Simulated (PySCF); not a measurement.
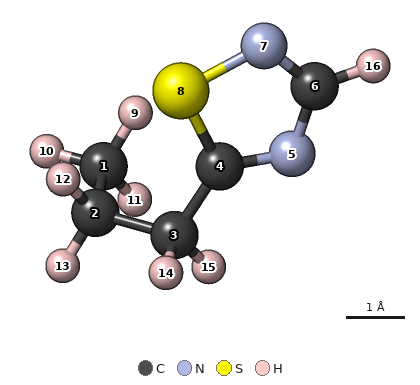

Fig. 1: The structure as given in the input (ball-and-stick view, seen at a tilt; atoms are numbered from 1 in the order of the input). Bond lengths as drawn: C–C 1.48 to 1.53 Å, C–H 1.07 to 1.09 Å, C–N 1.29 to 1.34 Å, C–S 1.75 Å and N–S 1.63 Å.

**Run report: C$_{5}$H$_{8}$N$_{2}$S, NMR shielding calculation**

C$_{5}$H$_{8}$N$_{2}$S, computed with GIAO OPBE/IGLO-II NMR shielding, non-relativistic, gas phase (PySCF 2.14.0).

The geometry comes from this level: GFN2-xTB. Figures and captions count atoms from 1; the log counts them from 0 in places.

### Input
```
{"job": {"kind": "nmr", "xc": "OPBE", "basis": "IGLO-II", "pop": false}, "charge": 0, "multiplicity": 1}
C     -1.788250     0.928697     0.129835
C     -1.511339    -0.486058     0.622095
C     -0.330224    -1.123155    -0.115999
C      0.943525    -0.417114     0.148537
N      1.816538    -0.068786    -0.739527
C      2.857700     0.541118    -0.146128
N      2.842966     0.687937     1.146505
S      1.471393     0.046846     1.753554
H     -0.922355     1.567934     0.286347
H     -2.631660     1.358519     0.664126
H     -2.019334     0.923705    -0.932852
H     -1.297642    -0.468668     1.693539
H     -2.396146    -1.105943     0.466817
H     -0.223928    -2.164831     0.202519
H     -0.503214    -1.114658    -1.193855
H      3.684374     0.903401    -0.729439
```

The first line tells a small driver script what to run in PySCF; the rest is the geometry in Å.

Machine: 1 CPU thread, shared host.

Command:
```bash
OMP_NUM_THREADS=1 python <driver script> task.json out
```

### The program's output
```
coarse grid: 14144 points
cycle   1  E = -702.8779482151  dE =  1.064e+00  |g| = 5.808e-01  |ddm| = 3.438e+00
cycle   2  E = -702.6557458863  dE =  2.222e-01  |g| = 1.105e+00  |ddm| = 1.515e+00
cycle   3  E = -702.9373157525  dE = -2.816e-01  |g| = 2.863e-01  |ddm| = 1.184e+00
cycle   4  E = -702.9568498843  dE = -1.953e-02  |g| = 9.612e-02  |ddm| = 3.245e-01
cycle   5  E = -702.9589302033  dE = -2.080e-03  |g| = 3.098e-02  |ddm| = 9.240e-02
cycle   6  E = -702.9591033962  dE = -1.732e-04  |g| = 1.264e-02  |ddm| = 2.507e-02
cycle   7  E = -702.9591287846  dE = -2.539e-05  |g| = 6.768e-03  |ddm| = 1.400e-02
cycle   8  E = -702.9591395531  dE = -1.077e-05  |g| = 1.861e-03  |ddm| = 7.023e-03
cycle   9  E = -702.9591404204  dE = -8.673e-07  |g| = 4.595e-04  |ddm| = 1.932e-03
final grid: 132752 points
cycle  10  E = -702.9395818381  dE = -4.466e-04  |g| = 1.703e-02  |ddm| = 7.483e-02
cycle  11  E = -702.9392327922  dE =  3.490e-04  |g| = 3.850e-02  |ddm| = 5.293e-02
cycle  12  E = -702.9396410747  dE = -4.083e-04  |g| = 8.126e-03  |ddm| = 4.244e-02
cycle  13  E = -702.9396570029  dE = -1.593e-05  |g| = 1.788e-03  |ddm| = 7.234e-03
cycle  14  E = -702.9396575252  dE = -5.223e-07  |g| = 8.740e-04  |ddm| = 1.949e-03
cycle  15  E = -702.9396576810  dE = -1.558e-07  |g| = 3.980e-04  |ddm| = 9.526e-04
cycle  16  E = -702.9396577162  dE = -3.514e-08  |g| = 1.230e-04  |ddm| = 3.721e-04
cycle  17  E = -702.9396577198  dE = -3.590e-09  |g| = 1.772e-05  |ddm| = 1.151e-04
cycle  18  E = -702.9396577198  dE = -6.798e-11  |g| = 6.534e-06  |ddm| = 2.147e-05
```

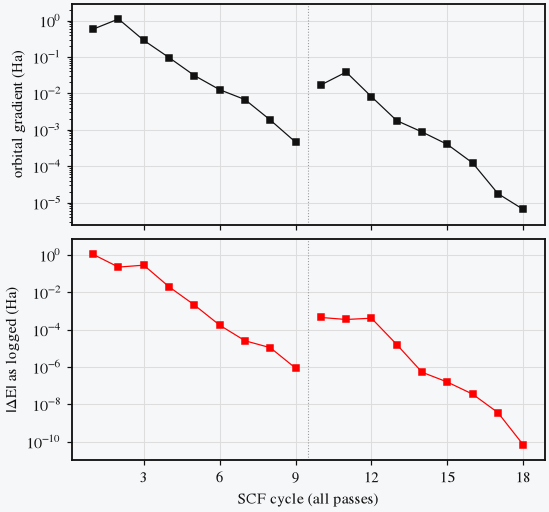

Fig. 2: Convergence of the self-consistent field: orbital gradient and size of the energy change against the SCF cycle. The dotted line marks the change from a coarse to the final integration grid. The first 9 cycles use a coarse grid, the final grid takes over at cycle 10, and the field converges after 18 cycles in all.

```
converged SCF energy = -702.9396577198

GIAO shielding tensors (ppm)
atom      isotropic    diamagn.    paramagn.     s11        s22        s33       span
  0 C      175.836     244.492     -68.656    163.351    173.716    190.441     27.090
  1 C      160.227     241.910     -81.683    149.989    160.038    170.654     20.665
  2 C      153.102     244.068     -90.966    136.281    157.326    165.701     29.419
  3 C        3.076     251.757    -248.681    -68.641     -8.684     86.553    155.194
  4 N      -48.756     321.572    -370.328   -247.428    -90.325    191.484    438.911
  5 C       37.108     257.427    -220.319    -23.748     48.425     86.647    110.396
  6 N      -28.694     327.862    -356.556   -215.791    -70.907    200.616    416.406
  7 S      122.597    1061.332    -938.735    -78.975    191.872    254.892    333.867
  8 H       31.233      31.258      -0.024     26.011     33.222     34.467      8.456
  9 H       31.040      29.501       1.539     26.516     28.088     38.516     12.001
 10 H       31.301      30.534       0.767     27.161     28.951     37.791     10.630
 11 H       30.024      31.098      -1.074     25.931     29.038     35.102      9.171
 12 H       29.845      29.809       0.036     25.405     27.873     36.256     10.851
 13 H       28.595      30.198      -1.603     24.992     26.632     34.160      9.168
 14 H       28.759      31.238      -2.479     24.033     28.076     34.168     10.135
 15 H       23.829      28.692      -4.863     20.175     24.234     27.079      6.904
```

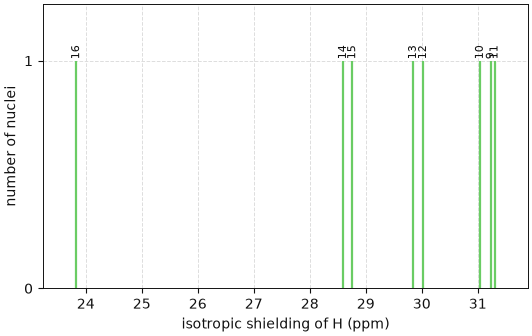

Fig. 3: Isotropic shieldings of the hydrogen nuclei in this fixed geometry, labelled by atom number; shielding grows to the right, so chemical shift grows to the left. The least shielded is H16 (23.8 ppm), the most shielded H11 (31.3 ppm).

### Results in brief

```csv
quantity,value
outcome,converged
total energy,−702.939658 hartree
HOMO,−6.53 eV
LUMO,−1.94 eV
dipole moment,2.33 D
"isotropic shielding, C",3.1 to 175.8 ppm
"isotropic shielding, N",−48.8 to −28.7 ppm
"isotropic shielding, S",122.6 ppm
"isotropic shielding, H",23.8 to 31.3 ppm
wall time,47 s
peak memory,0.75 GiB
```

### Notes

Settings chosen away from the usual ones: OPBE/IGLO-II.

Hardware: one thread of Arm Neoverse V1. The machine was shared with other jobs.
